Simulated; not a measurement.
CH6N2OSi2

```yaml
atoms:
  - { symbol: C, position_ang: [0.4809, -1.7021, 3.0040] }
  - { symbol: N, position_ang: [0.1444, -2.0318, 4.0650] }
  - { symbol: N, position_ang: [-0.3863, -0.5280, 0.4307] }
  - { symbol: O, position_ang: [1.7130, -2.4275, 0.6642] }
  - { symbol: Si, position_ang: [0.9837, -1.0896, 1.3153] }
  - { symbol: Si, position_ang: [-1.8617, -1.3740, -0.0223] }
  - { symbol: H, position_ang: [1.8987, 0.0640, 1.4953] }
  - { symbol: H, position_ang: [2.0335, -2.3627, -0.2438] }
  - { symbol: H, position_ang: [-0.3503, 0.4609, 0.1882] }
  - { symbol: H, position_ang: [-2.0018, -1.4525, -1.5071] }
  - { symbol: H, position_ang: [-1.7690, -2.7460, 0.5429] }
  - { symbol: H, position_ang: [-3.0634, -0.6722, 0.5142] }
```

Geometry: B3LYP/def2-SVP.

Computed with an electronic-structure code, isolated molecule in a Gaussian basis; Kohn-Sham density functional theory, functional PBE0.

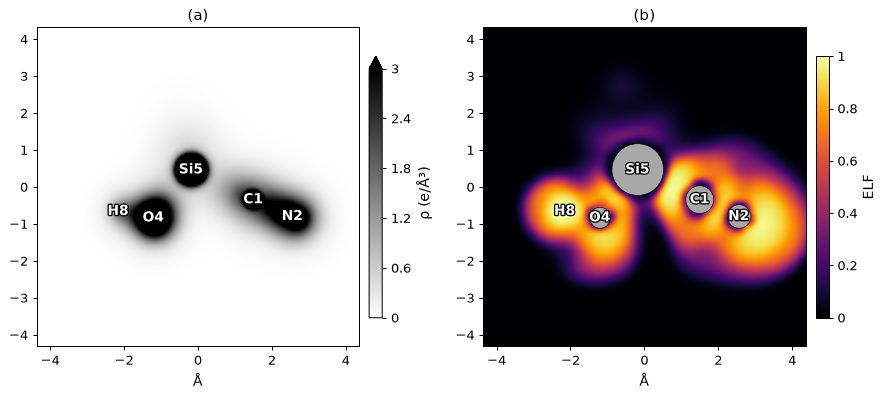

Figure 1. (a) electron density; (b) ELF on the plane of atoms Si5, O4 and H8. Grey discs cover the atomic cores in the ELF map.

**Interpret the plot.**

The plane passes through C, N, O, Si and H nuclei.
C–N (1.16 Å): ρ at the midpoint is about 3.6 e/Å³; the ELF peaks at about 0.85 between the atoms; a multiple bond.
Si–O (1.66 Å): the density is about 1.1 e/Å³ at the midpoint; the ELF peaks at about 0.90 between the atoms: a polar covalent bond.
C–Si (1.87 Å): the density is about 0.92 e/Å³ at the midpoint; the ELF peaks at about 1 between the atoms, as expected for a covalent bond.
O–H (0.97 Å): ρ is about 3.7 e/Å³ halfway; the ELF climbs to about 1 towards the hydrogen, as it does in any bond to H: an ordinary covalent bond to hydrogen.
The ELF also peaks beside O4 and N2, away from the bonds: lone-pair regions.

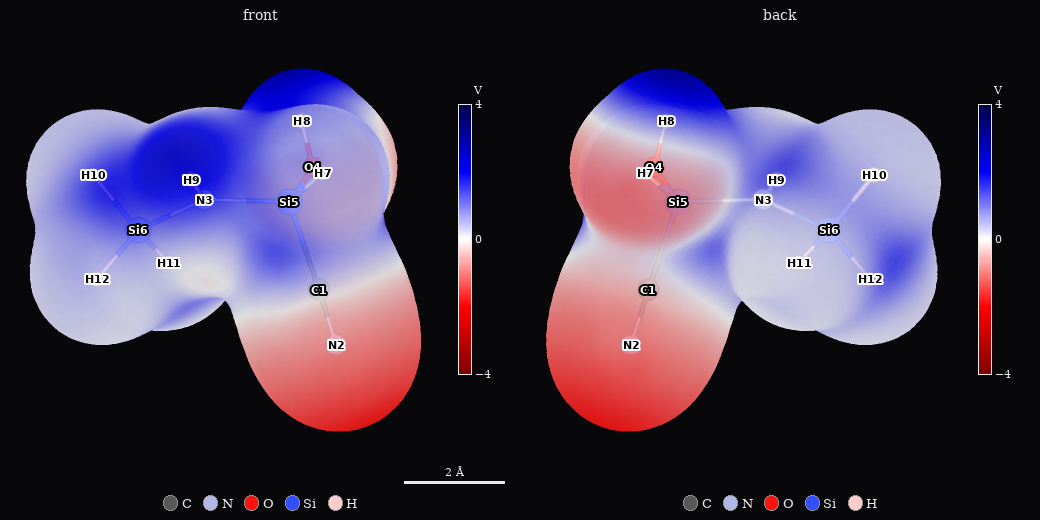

Figure 2. The electrostatic potential painted on the density surface at 0.002 e/bohr³, seen from the front and from behind; red is negative and blue positive.

**Where is the surface potential most negative and most positive?**

The most negative region (about −1.8 V) lies over N2, the most positive (about +2.9 V) over H8. N2 is a likely acceptor of a hydrogen bond.

**What dipole moment does the calculation give?**

Its dipole moment is 5.27 D.

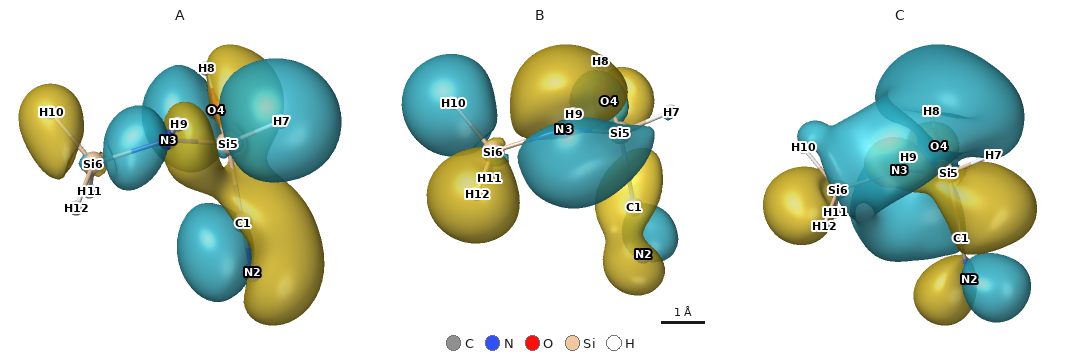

Figure 3. Three frontier orbitals at ±0.05 Å⁻³ᐟ² (yellow and cyan are the two phases), in no order.

**Which picture is the HOMO−1, the HOMO and the LUMO?**

A is the HOMO−1 (−9.61 eV). By Hirshfeld shares it lies mainly on O4 (about 25 %), H7 (about 20 %), N2 (about 15 %), Si5 (about 15 %) and C1 (about 10 %). B is the HOMO (−8.28 eV). Its weight (Hirshfeld) is mainly on N3 (about 50 %), Si6 (about 15 %), H10 (about 10 %) and H12 (about 10 %). C is the LUMO (−0.83 eV). Its weight (Hirshfeld) is mainly on Si5 (about 25 %), N2 (about 15 %), C1 (about 15 %), Si6 (about 10 %), H8 (about 5 %) and H9 (about 5 %).

**What is the HOMO–LUMO gap?**

7.45 eV between the orbital energies.

The run behind this (12 atoms in its input) took 8.1 s on 2 threads of Arm Neoverse V2. Launch command: `dft run input.yaml --threads 2 --pin off --max-ram 5220MiB --events-out events.jsonl --progress --plain --runs-dir runs`. The host was shared, and the program was a development build.
